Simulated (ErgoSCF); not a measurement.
**HF/6-311G(d,p) run of SiF2 (SMILES F[Si]F)**

Aim: the energy change on altering one bond length of SiF2 at HF/6-311G**, from 2 runs. 

The calculation is run with ErgoSCF 3.8.

12 further runs of the same task are left out: 3 that didn't finish, 9 set aside as unsound or not needed.

### 1 The structure to begin with

SiF2 has 3 atoms, charge 0, and is taken as a singlet. As SMILES, `F[Si]F`. The shape is that of a GFN2-xTB optimisation.

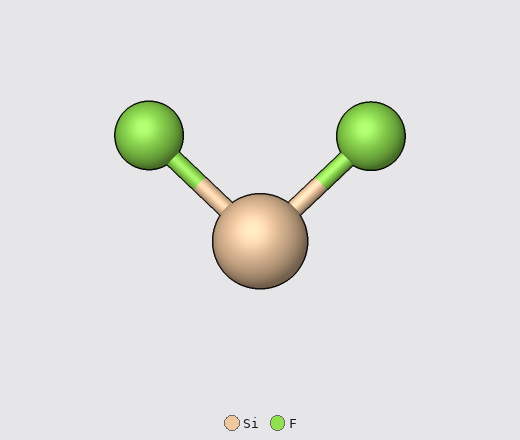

The structure, seen from a chosen angle (silicon light orange, fluorine green).

### 2 The energy at HF/6-311G(d,p)

run.inp

```
# HF on F2Si
set_nthreads(1)
scf.max_number_of_iterations = 100
basis = "6-311Gss"
tmpdir = "."
scf.output_mulliken_pop = 1
scf.use_diagonalization = 1
spin_polarization = 0
molecule_inline Angstrom
Si 0.004220 -0.007680 -0.744810
F  1.165930 -0.017340 0.380560
F  -1.170150 0.025020 0.364240
EOF
run "HF"
```

Started as:

```console
$ ergo run.inp
```

Standard output, cut to the lines that bear on the results:

```text
[...]
INSC SCF_general constructor, number of basis functions: 62
[...]
INSC Energy   1 =       -275.55024164134
[...]
INDE E_LUMO =          0.03121165923
[...]
INSC Energy  14 =       -487.95130246438  ( diff     -0.000000000001819 )
[...]
RESC CONVERGED after  14 iterations.
RESC FINAL ENERGY:       -487.95130246438
[...]
INSC SCF: dipole_moment_x [atomic units] =       0.00184686
INSC SCF: dipole_moment_y [atomic units] =      -0.00861308
INSC SCF: dipole_moment_z [atomic units] =      -0.84044348
[...]
```

Wall time 24 s (1 thread of Intel Xeon at 2.50GHz (Skylake/Cascade Lake), shared host); peak memory 0.27 GiB.

### 3 The distorted shape

job.ego

```
set_nthreads(1)
molecule_inline Angstrom
Si -0.925150 0.000048 -1.645108
F  1.165930 -0.017340 0.380560
F  -2.099520 0.032748 -0.536058
EOF
scf.use_diagonalization = 1
tmpdir = "."
scf.max_number_of_iterations = 100
scf.output_mulliken_pop = 1
basis = "6-311Gss"
run "HF"
```

Started as:

```console
$ ergo < job.ego
```

Standard output:

```text
[...]
INSC SCF_general constructor, number of basis functions: 62
[...]
INSC Energy   1 =       -274.75890806872
[...]
INDE E_LUMO =         -0.05677988989
[...]
INSC Energy  19 =       -487.76283503668  ( diff     -0.000000000001478 )
[...]
RESC CONVERGED after  19 iterations.
RESC FINAL ENERGY:       -487.76283503668
[...]
INSC SCF: dipole_moment_x [atomic units] =      -2.33202818
INSC SCF: dipole_moment_y [atomic units] =       0.01148343
INSC SCF: dipole_moment_z [atomic units] =      -3.03375855
[...]
```

Wall time 27 s (1 thread of Intel Xeon at 2.50GHz (Skylake/Cascade Lake), shared host); peak memory 0.27 GiB.

### 4 Summary of results

Level: HF/6-311G**.

```
                                                          quantity          value
                                         first shape: total energy  -487.95130 Eh
                                        first shape: dipole moment         2.14 D
                                     distorted shape: total energy  -487.76284 Eh
                                    distorted shape: dipole moment         9.73 D
energy change with the Si1–F2 bond stretched from 1.617 to 2.911 Å       5.128 eV
```

One bond (distorted shape) is far stretched, which a spin-restricted single reference describes badly; a broken-symmetry solution may lie lower. With the Si1–F2 bond stretched from 1.617 to 2.911 Å the energy rises by 5.13 eV (495 kJ/mol). The first shape isn't relaxed at this level, so the change isn't measured from a minimum. A restricted reference can't describe the breaking bond well at this length.
